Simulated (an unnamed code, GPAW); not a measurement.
# 2H-NbOSe under honeycomb BP, AB in an electric field, part 2 of 2

Aim: the dipole that a field along the normal induces in 2H-NbOSe under honeycomb BP, AB.

GPAW 26.7.0 and the unnamed code; unnamed-code plane waves; layer without images along its normal, relaxation of atoms and in-plane cell, with D3(BJ) dispersion (the session's first sound run).

So far. Step 2 (Relaxation): The relaxation lowered the energy of the cell by 0.236 eV.

## Step 3: The slab's potential

With the geometry fixed, the planar mean of the potential gives the vacuum level on each side.

This step: GPAW, PAW setups; slab in vacuum (GPAW 26.7.0).

The cell differs from the one that the last finished run ended in (c 36.019 → 23.786 Å).

File run.py:

```python
import json
import numpy as np
from ase import Atoms
from gpaw import GPAW, PW

slab = Atoms(
    ['Se', 'Nb', 'O', 'P', 'B'],
    positions=[
        [0.00000, 1.84842, 9.00000],
        [0.00000, 0.00000, 10.82251],
        [0.00000, 1.84842, 11.81854],
        [0.00000, 0.00000, 14.76965],
        [1.60078, 0.92421, 14.78568]],
    cell=[[3.20156, -0.0, -0.0], [-1.60078, 2.77263, -0.0], [-0.0, -0.0, 23.7857]],
    pbc=[True, True, False])

slab.calc = GPAW(mode=PW(500), xc='PBE', kpts={'size': (12, 12, 1), 'gamma': True},
                 occupations={'name': 'fermi-dirac', 'width': 0.05}, nbands='140%',
                 convergence={'density': 1e-05}, maxiter=200,
                 poissonsolver={'dipolelayer': 'xy'},
                 symmetry={'tolerance': 1e-3}, txt='slab.txt')
result = {}
energy = slab.get_potential_energy()
fermi = slab.calc.get_fermi_level()
v = slab.calc.get_electrostatic_potential().mean((0, 1)) - fermi
n = slab.calc.get_pseudo_density().mean((0, 1))
L = slab.cell[2, 2]
z = np.arange(len(v)) * L / len(v)
low, high = slab.positions[:, 2].min(), slab.positions[:, 2].max()
below, above = np.interp([low - 6.8, high + 6.8], z, v)
slopes = [np.interp(x, z, np.gradient(v, z)) for x in (low - 6.8, high + 6.8)]
eps = np.array([[slab.calc.get_eigenvalues(k, s) for k in range(len(slab.calc.get_ibz_k_points()))]
                for s in range(slab.calc.get_number_of_spins())]) - fermi
top, bottom = eps[eps < 0].max(), eps[eps > 0].min()
dipole = slab.get_dipole_moment()[2]
print(f'energy {energy:.4f} eV, Fermi level {fermi:.4f} eV, dipole {dipole:.5f} e A')
print(f'potential 6.8 A off the faces, from the Fermi level: lower {below:.4f} eV, upper {above:.4f} eV')
print(f'slope of the potential there: lower {slopes[0]:.5f}, upper {slopes[1]:.5f} eV/A')
print(f'nearest levels on the mesh: {top:.4f} and {bottom:.4f} eV')
print('magnetic moment', round(slab.get_magnetic_moment(), 3))
result.update(energy=energy, fermi=fermi, dipole=dipole, below=below, above=above, slopes=slopes, edges=[top, bottom],
              z=z.tolist(), v=v.tolist(), n=n.tolist(), positions=slab.positions.tolist(),
              forces=slab.get_forces(apply_constraint=False).tolist(), moments=slab.get_magnetic_moments().tolist())
json.dump(result, open('result.json', 'w'))
```

Command:

```bash
$ OMP_NUM_THREADS=1 OPENBLAS_NUM_THREADS=1 python run.py
```

What it wrote:

```text
energy -35.1845 eV, Fermi level -0.6879 eV, dipole 0.00621 e A
potential 6.8 A off the faces, from the Fermi level: lower 5.2573 eV, upper 5.1463 eV
slope of the potential there: lower 0.00067, upper 0.00094 eV/A
nearest levels on the mesh: -0.0100 and 0.0047 eV
magnetic moment 0.0
```

This step gave:

- dipole along the normal: 0.006205 e·Å
- levels nearest the Fermi level on the mesh: -0.009993, 0.004666 eV from the Fermi level
- upper work function: 5.146 eV
- lower work function: 5.257 eV

The electrostatic potential energy of an electron (without an applied field's), less the Fermi level, planar mean by z:

| z (Å) | electrostatic potential energy of an electron (without an applied field's), less the Fermi level, planar mean (eV) |
| --- | --- |
| 0 | 5.20 |
| 2 | 5.26 |
| 4 | 5.26 |
| 6 | 5.25 |
| 8 | 2.39 |
| 10 | -4.97 |
| 12 | -7.12 |
| 14 | -1.72 |
| 16 | 3.27 |
| 18 | 5.14 |
| 20 | 5.14 |
| 22 | 5.15 |

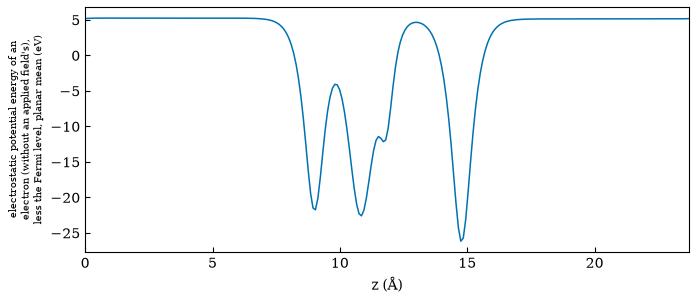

Electrostatic potential energy of an electron (without an applied field's), less the Fermi level, planar mean, plotted against z.

The pseudo valence density, planar mean oscillates, so the rows of the table below give means over windows of 2.5 Å about each position, cut where the curve ends. Its maxima inside the range that stand out by 2 % of the span (Å: e/Å³): 8.6: 0.402, 9.5: 0.471, 10.8: 1.38, 11.8: 0.902, 15.0: 0.518. Its minima: 8.9: 0.225, 9.9: 0.390, 11.4: 0.828, 13.1: 0.0427.

Pseudo valence density, planar mean against z; means over each step:

| z (Å) | pseudo valence density, planar mean (e/Å³) |
| --- | --- |
| 5.0 | 9.8e-5 |
| 7.5 | 0.109 |
| 10.0 | 0.655 |
| 12.5 | 0.385 |
| 15.0 | 0.331 |
| 17.5 | 0.00623 |
| 20.0 | 3.3e-6 |

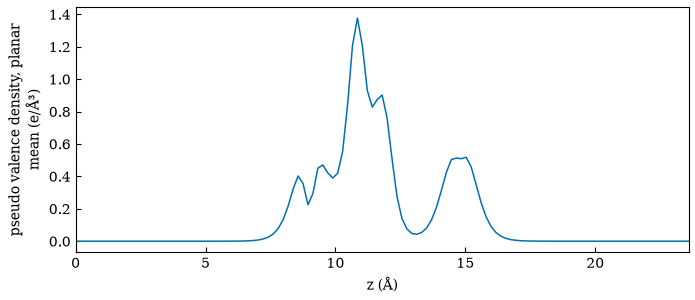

Pseudo valence density, planar mean against z.

Force by atom:

| atom | x (eV/Å) | y (eV/Å) | z (eV/Å) | size |
| --- | --- | --- | --- | --- |
| Se1 | 0.000 | 0.000 | -0.067 | 0.067 |
| Nb2 | 0.000 | 0.000 | -0.024 | 0.024 |
| O3 | 0.000 | 0.000 | -0.140 | 0.140 |
| P4 | 0.000 | 0.000 | 0.111 | 0.111 |
| B5 | 0.000 | 0.000 | 0.058 | 0.058 |

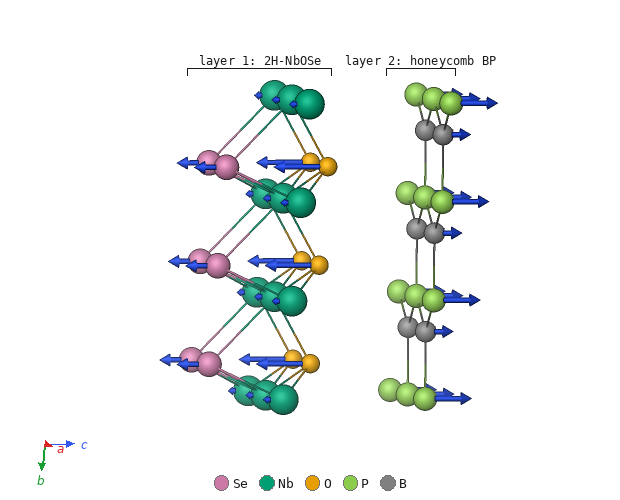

Force as arrows, the longest 0.140 eV/Å. Bonds to atoms that aren't drawn are left out. 2×3×1 cells are drawn. Some periodic images of atoms are drawn too.

The potential is flat to 9.4e-4 eV/Å where it is read, so the vacuum is wide enough. The geometry is the other program's minimum (found with a dispersion term); here the largest force on a free atom is 0.14 eV/Å.

## Step 4: Field on

A uniform field along the normal polarises the slab; the atoms stay fixed, so this is the electronic response alone.

Changes to run.py since step 3:

```diff
@@ -4,2 +4,3 @@
 from gpaw import GPAW, PW
+from gpaw.external import ConstantElectricField
 
@@ -20,2 +21,3 @@
                  poissonsolver={'dipolelayer': 'xy'},
+                 external=ConstantElectricField(-0.2, [0, 0, 1]),
                  symmetry={'tolerance': 1e-3}, txt='slab.txt')
```

What it wrote:

```text
energy -35.1914 eV, Fermi level -0.6770 eV, dipole -0.07227 e A
potential 6.8 A off the faces, from the Fermi level: lower 4.4602 eV, upper 5.9304 eV
slope of the potential there: lower 0.00066, upper 0.00093 eV/A
nearest levels on the mesh: -0.0089 and 0.0042 eV
magnetic moment 0.0
```

This step gave:

```yaml
dipole_along_the_normal: -0.07227 e·Å
levels_nearest_the_fermi_level_on_the_mesh: -0.008861, 0.004222 eV from the Fermi level
potential_below_the_slab_the_applied_field_s_own_ramp_left_out: 4.460 eV from the Fermi level
potential_above_the_slab_the_applied_field_s_own_ramp_left_out: 5.930 eV from the Fermi level
```

The electrostatic potential energy of an electron (without an applied field's), less the Fermi level, planar mean by z:

| z (Å) | electrostatic potential energy of an electron (without an applied field's), less the Fermi level, planar mean (eV) |
| --- | --- |
| 0.0 | 5.20 |
| 2.5 | 4.46 |
| 5.0 | 4.46 |
| 7.5 | 3.86 |
| 10.0 | -5.34 |
| 12.5 | 3.27 |
| 15.0 | -20.0 |
| 17.5 | 5.90 |
| 20.0 | 5.93 |
| 22.5 | 5.93 |

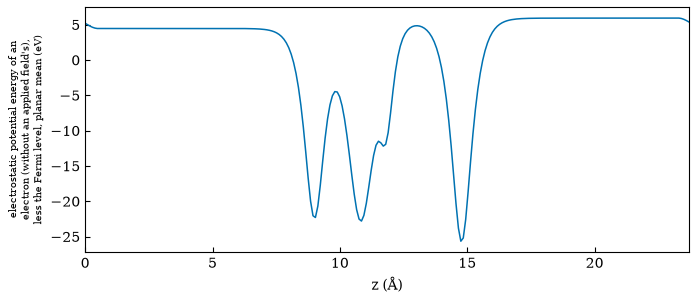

Electrostatic potential energy of an electron (without an applied field's), less the Fermi level, planar mean, plotted against z.

Force by atom:

| atom | x (eV/Å) | y (eV/Å) | z (eV/Å) | size |
| --- | --- | --- | --- | --- |
| Se1 | 0.000 | 0.000 | -0.076 | 0.076 |
| Nb2 | 0.000 | 0.000 | -0.034 | 0.034 |
| O3 | 0.000 | 0.000 | -0.121 | 0.121 |
| P4 | 0.000 | 0.000 | 0.109 | 0.109 |
| B5 | 0.000 | 0.000 | 0.061 | 0.061 |

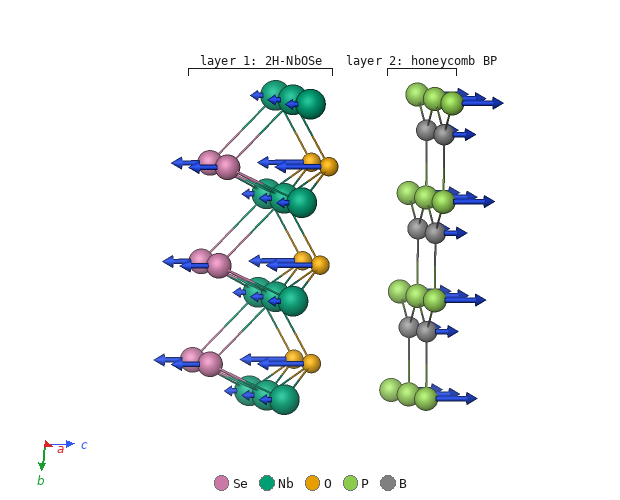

Force as arrows, the longest 0.121 eV/Å. Bonds to atoms that aren't drawn are left out. 2×3×1 cells are drawn. Some periodic images of atoms are drawn too.

The dipole is now -0.0723 e Å, against 0.0062 in the run without a field.

## Step 5: Field on

Changes to run.py since step 4:

```diff
@@ -21,3 +21,3 @@
                  poissonsolver={'dipolelayer': 'xy'},
-                 external=ConstantElectricField(-0.2, [0, 0, 1]),
+                 external=ConstantElectricField(-0.1, [0, 0, 1]),
                  symmetry={'tolerance': 1e-3}, txt='slab.txt')
```

What it wrote:

```text
energy -35.1860 eV, Fermi level -0.6840 eV, dipole -0.03369 e A
potential 6.8 A off the faces, from the Fermi level: lower 4.8581 eV, upper 5.5420 eV
slope of the potential there: lower 0.00066, upper 0.00093 eV/A
nearest levels on the mesh: -0.0094 and 0.0046 eV
magnetic moment 0.0
```

Numbers from this step:

| Property | Result |
| --- | --- |
| dipole along the normal | -0.03369 e·Å |
| levels nearest the Fermi level on the mesh | -0.009373, 0.004553 eV from the Fermi level |
| potential below the slab, the applied field's own ramp left out | 4.858 eV from the Fermi level |
| potential above the slab, the applied field's own ramp left out | 5.542 eV from the Fermi level |

Table of electrostatic potential energy of an electron (without an applied field's), less the Fermi level, planar mean by z:

| z (Å) | electrostatic potential energy of an electron (without an applied field's), less the Fermi level, planar mean (eV) |
| --- | --- |
| 0 | 5.20 |
| 2 | 4.86 |
| 4 | 4.86 |
| 6 | 4.85 |
| 8 | 2.02 |
| 10 | -5.16 |
| 12 | -7.11 |
| 14 | -1.54 |
| 16 | 3.63 |
| 18 | 5.53 |
| 20 | 5.54 |
| 22 | 5.54 |

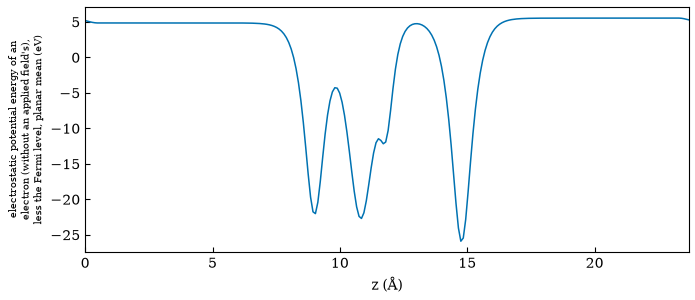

Electrostatic potential energy of an electron (without an applied field's), less the Fermi level, planar mean, plotted against z.

Force by atom:

| atom | x (eV/Å) | y (eV/Å) | z (eV/Å) | size |
| --- | --- | --- | --- | --- |
| Se1 | 0.000 | 0.000 | -0.071 | 0.071 |
| Nb2 | 0.000 | 0.000 | -0.027 | 0.027 |
| O3 | 0.000 | 0.000 | -0.132 | 0.132 |
| P4 | 0.000 | 0.000 | 0.110 | 0.110 |
| B5 | 0.000 | 0.000 | 0.060 | 0.060 |

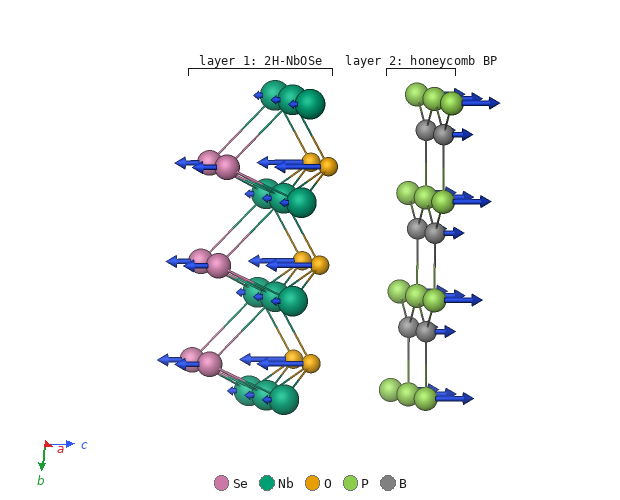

Force as arrows, the longest 0.132 eV/Å. Bonds to atoms that aren't drawn are left out. 2×3×1 cells are drawn. Some periodic images of atoms are drawn too.

The dipole is now -0.0337 e Å, against 0.0062 in the run without a field.

## Step 6: Field on

Changes to run.py since step 5:

```diff
@@ -21,3 +21,3 @@
                  poissonsolver={'dipolelayer': 'xy'},
-                 external=ConstantElectricField(-0.1, [0, 0, 1]),
+                 external=ConstantElectricField(-0.05, [0, 0, 1]),
                  symmetry={'tolerance': 1e-3}, txt='slab.txt')
```

What it wrote:

```text
energy -35.1848 eV, Fermi level -0.6858 eV, dipole -0.01418 e A
potential 6.8 A off the faces, from the Fermi level: lower 5.0576 eV, upper 5.3438 eV
slope of the potential there: lower 0.00067, upper 0.00093 eV/A
nearest levels on the mesh: -0.0096 and 0.0046 eV
magnetic moment 0.0
```

## Step 7: In a field

Changes to run.py since step 6:

```diff
@@ -21,3 +21,3 @@
                  poissonsolver={'dipolelayer': 'xy'},
-                 external=ConstantElectricField(-0.05, [0, 0, 1]),
+                 external=ConstantElectricField(0.05, [0, 0, 1]),
                  symmetry={'tolerance': 1e-3}, txt='slab.txt')
```

What it wrote:

```text
energy -35.1853 eV, Fermi level -0.6891 eV, dipole 0.02490 e A
potential 6.8 A off the faces, from the Fermi level: lower 5.4573 eV, upper 4.9467 eV
slope of the potential there: lower 0.00067, upper 0.00094 eV/A
nearest levels on the mesh: -0.0103 and 0.0047 eV
magnetic moment 0.0
```

Electrostatic potential energy of an electron (without an applied field's), less the Fermi level, planar mean against z:

| z (Å) | electrostatic potential energy of an electron (without an applied field's), less the Fermi level, planar mean (eV) |
| --- | --- |
| 0 | 5.20 |
| 1 | 5.46 |
| 2 | 5.46 |
| 3 | 5.46 |
| 4 | 5.46 |
| 5 | 5.46 |
| 6 | 5.45 |
| 7 | 5.32 |
| 8 | 2.57 |
| 9 | -21.5 |
| 10 | -4.88 |
| 11 | -20.7 |
| 12 | -7.12 |
| 13 | 4.61 |
| 14 | -1.82 |
| 15 | -20.7 |
| 16 | 3.08 |
| 17 | 4.85 |
| 18 | 4.94 |
| 19 | 4.94 |
| 20 | 4.95 |
| 21 | 4.95 |
| 22 | 4.95 |
| 23 | 4.95 |

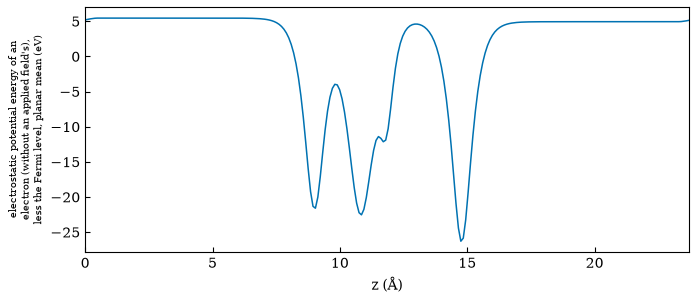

Electrostatic potential energy of an electron (without an applied field's), less the Fermi level, planar mean against z.

## Step 8: In a field

Changes to run.py since step 7:

```diff
@@ -21,3 +21,3 @@
                  poissonsolver={'dipolelayer': 'xy'},
-                 external=ConstantElectricField(0.05, [0, 0, 1]),
+                 external=ConstantElectricField(0.1, [0, 0, 1]),
                  symmetry={'tolerance': 1e-3}, txt='slab.txt')
```

What it wrote:

```text
energy -35.1870 eV, Fermi level -0.6901 eV, dipole 0.04455 e A
potential 6.8 A off the faces, from the Fermi level: lower 5.6576 eV, upper 4.7466 eV
slope of the potential there: lower 0.00067, upper 0.00094 eV/A
nearest levels on the mesh: -0.0107 and 0.0046 eV
magnetic moment 0.0
```

The dipole is now 0.0445 e Å, against 0.0062 in the run without a field.

## Step 9: In a field

Changes to run.py since step 8:

```diff
@@ -21,3 +21,3 @@
                  poissonsolver={'dipolelayer': 'xy'},
-                 external=ConstantElectricField(0.1, [0, 0, 1]),
+                 external=ConstantElectricField(0.2, [0, 0, 1]),
                  symmetry={'tolerance': 1e-3}, txt='slab.txt')
```

What it wrote:

```text
energy -35.1934 eV, Fermi level -0.6921 eV, dipole 0.08390 e A
potential 6.8 A off the faces, from the Fermi level: lower 6.0590 eV, upper 4.3459 eV
slope of the potential there: lower 0.00068, upper 0.00094 eV/A
nearest levels on the mesh: -0.0064 and 0.0045 eV
magnetic moment 0.0
```

The dipole is now 0.0839 e Å, against 0.0062 in the run without a field.

## Step 10: Field on

Changes to run.py since step 9:

```diff
@@ -21,3 +21,3 @@
                  poissonsolver={'dipolelayer': 'xy'},
-                 external=ConstantElectricField(0.2, [0, 0, 1]),
+                 external=ConstantElectricField(0.3, [0, 0, 1]),
                  symmetry={'tolerance': 1e-3}, txt='slab.txt')
```

What it wrote:

```text
energy -35.2039 eV, Fermi level -0.6942 eV, dipole 0.12335 e A
potential 6.8 A off the faces, from the Fermi level: lower 6.4619 eV, upper 3.9447 eV
slope of the potential there: lower 0.00068, upper 0.00095 eV/A
nearest levels on the mesh: -0.0121 and 0.0044 eV
magnetic moment 0.0
```

The dipole is now 0.123 e Å, against 0.0062 in the run without a field.

## Step 11: The series

The members are put on one axis.

This step: induced dipole against applied field (GPAW 26.7.0).

Table of dipole along the normal by field:

| field (V/Å) | dipole along the normal (e·Å) |
| --- | --- |
| -0.200 | -0.0723 |
| -0.100 | -0.0337 |
| -0.050 | -0.0142 |
| 0.000 | 0.00621 |
| 0.050 | 0.0249 |
| 0.100 | 0.0445 |
| 0.200 | 0.0839 |
| 0.300 | 0.123 |

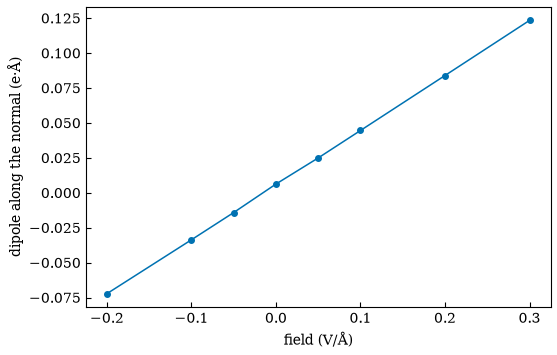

Dipole along the normal against field.

## Step 12: Outcome

| Quantity | Value |
| --- | --- |
| work function, upper and lower face | 5.146 and 5.257 eV |
| dipole along the normal | 0.00621 e Å |
| induced dipole per field | 0.391 e Å per V/Å |
| out-of-plane polarisability per area, α/(ε0 A) | 7.98 Å |

**Reading.** The field induces 0.391 e Å per V/Å, a polarisable thickness α/(ε0 A) of 7.98 Å beside 5.79 Å between the outermost nuclei. A perfect conductor would give the distance between its two image planes; a dielectric of thickness t gives t(1 - 1/ε). The two faces differ by 0.11 eV, the step that the slab's dipole makes (e p/(ε0 A) gives 0.13 eV), so the dipole layer is needed. The induced dipole is linear in the field over this range. The layers' spacing was relaxed with a D3(BJ) dispersion term, which the later single points do not need. The two layers were forced onto one 1×1 cell, so each is strained from its own lattice constant, in some pairs by much; the numbers describe this forced stack. The cell holds an odd number of electrons, so without spin polarisation it must come out metallic and without a moment, whatever its true state. The layer's cell and atoms come from the relaxation; spin-orbit coupling and temperature are left out.

[Logs are printed without paths, hosts, clocks, repeated set-up lines and the standing remarks that a program may print on its own settings, such as how far it seeks lower states.]

[Hosts, paths, dates, database ids (printed as entryN), source tags and the programs' standing remarks are cut or masked in the printed files.]
